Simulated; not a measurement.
## Electronic structure of H$_{6}$O$_{2}$Si$_{2}$···HCl in real space

Input file:

```
crystal:
  periodic: [false, false, false]
  atoms:
    - { symbol: Si, position_ang: [0.0, 0.0, 0.0] }
    - { symbol: Cl, position_ang: [0.0, 0.0, 2.48] }
    - { symbol: O, position_ang: [1.5842, 0.0, -0.5594] }
    - { symbol: H, position_ang: [1.9006, -0.9521, -0.6761] }
    - { symbol: H, position_ang: [-0.6877, 1.1914, -0.4862] }
    - { symbol: H, position_ang: [-0.6877, -1.1914, -0.4862] }
    - { symbol: O, position_ang: [1.0384, 1.566, 0.6243] }
    - { symbol: Si, position_ang: [2.4112, 1.4892, 1.5897] }
    - { symbol: H, position_ang: [2.8913, 0.1115, 1.6456] }
    - { symbol: H, position_ang: [3.4519, 2.344, 1.026] }
    - { symbol: H, position_ang: [2.0851, 1.9452, 2.9378] }
    - { symbol: H, position_ang: [0.749, 1.1295, 1.769] }
basis:
  gaussian: { orbitals: "6-31G*" }
hamiltonian:
  xc: pbe
  dispersion: d4
relax:
  f_tol: 0.15
  max_steps: 25
  restrain:
    - { distance: [0, 6], at: 1.68, k: 30.0 }
    - { distance: [11, 1], at: 1.37, k: 30.0 }
    - { distance: [0, 1], at: 3.33, k: 30.0 }
    - { distance: [11, 6], at: 2.21, k: 30.0 }
output:
  orbitals: {}
```

Run with:

```sh
dft run input.yaml --threads 2 --pin off --max-ram 3072MiB --backend cpu --events-out ev --progress --plain --runs-dir out
```

The fields are those of the run's last geometry, not of the input's.

Not at a stationary point (largest force 0.9 eV/Å).

Level of theory: RKS PBE-D4/6-31G* in the program.

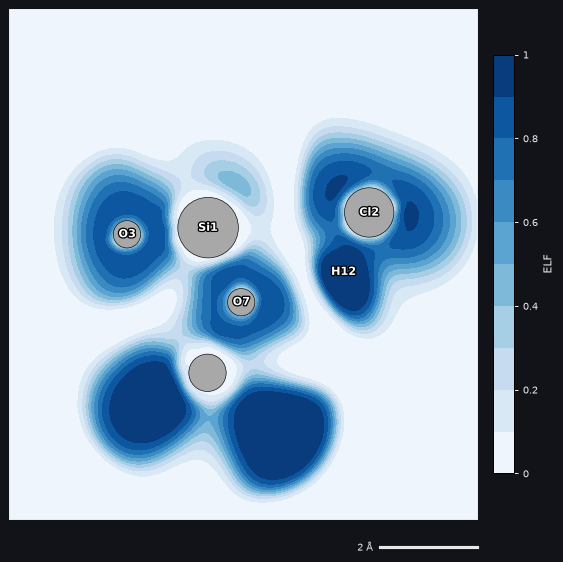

Figure 1. ELF on the plane of atoms O3, Si1 and O7. Grey discs cover the atomic cores.

### What do the fields say about this system?

The plane passes through Si, Cl, O and H nuclei. O7···H12 (2.21 Å): the ELF dips to about 0.05 between them. Si–O (1.68 Å): the ELF peaks at about 0.85 between the atoms, as expected for a shared but strongly polarised pair. Cl–H (1.34 Å): the ELF climbs to about 1 towards the hydrogen, as it does in any bond to H: a covalent bond by its length. The ELF also peaks beside O7, O3 and Cl2, away from the bonds: lone-pair regions.

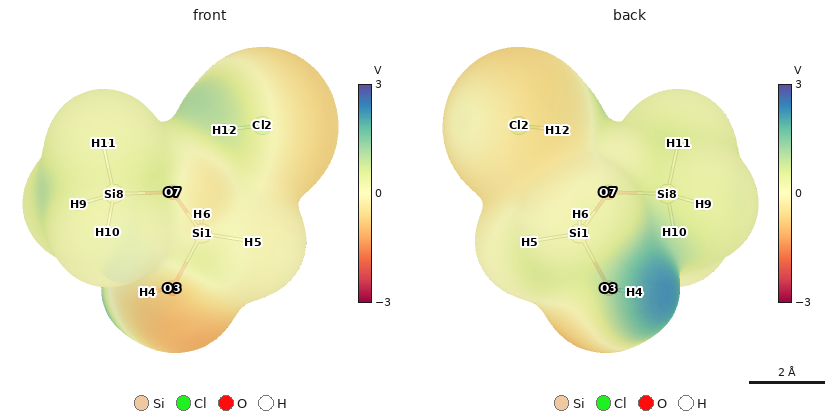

Figure 2. The molecular electrostatic potential painted on the density surface at 0.001 e/bohr³, seen from the front and from behind; the colour scale runs from red (negative) to blue (positive).

### Which sites attract a positive test charge, and which a negative one?

A positive charge is drawn to the negative regions and a negative charge to the positive ones. The most negative region (about −1.1 V) lies over O3, the most positive (about +2.3 V) over H4. O3 is a likely acceptor of a hydrogen bond.

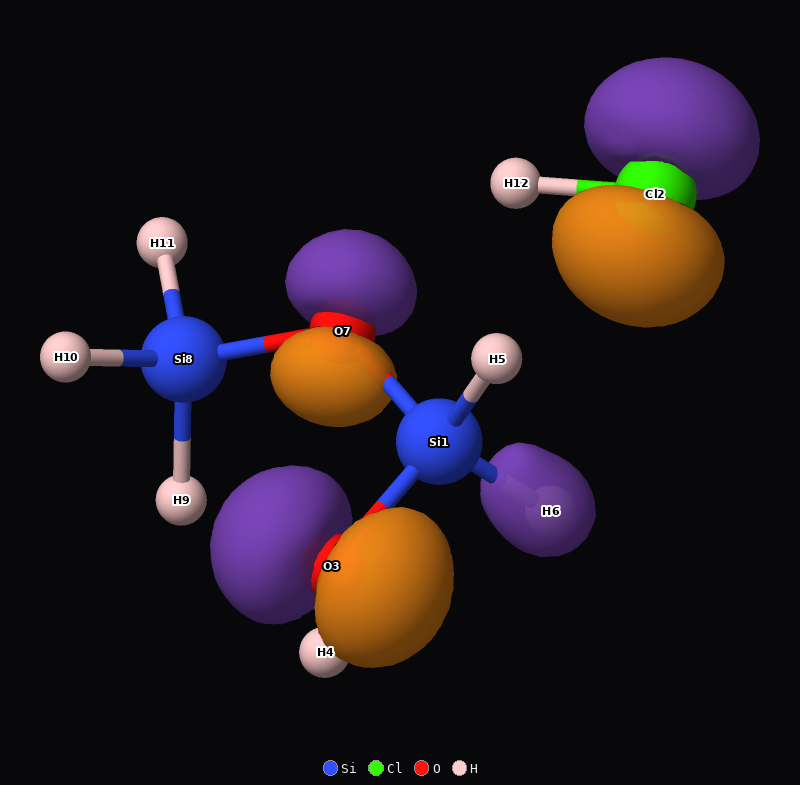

Figure 3. The HOMO−1 at ±0.15 Å⁻³ᐟ² (orange and purple are the two phases), seen at a tilt.

### Describe this orbital and give its energy.

By Hirshfeld shares it lies mainly on O3 (about 35 %), Cl2 (about 30 %) and O7 (about 15 %); largely a combination of lone pairs on O3, Cl2 and O7. Its energy is −7.36 eV.

The PBE-D4/6-31G* relaxation behind this (12 atoms in its input) took 44 s of wall time on 2 threads of Arm Neoverse V2, with a peak memory of 0.15 GiB. The host was shared, so the time is rough. The program was a development build.
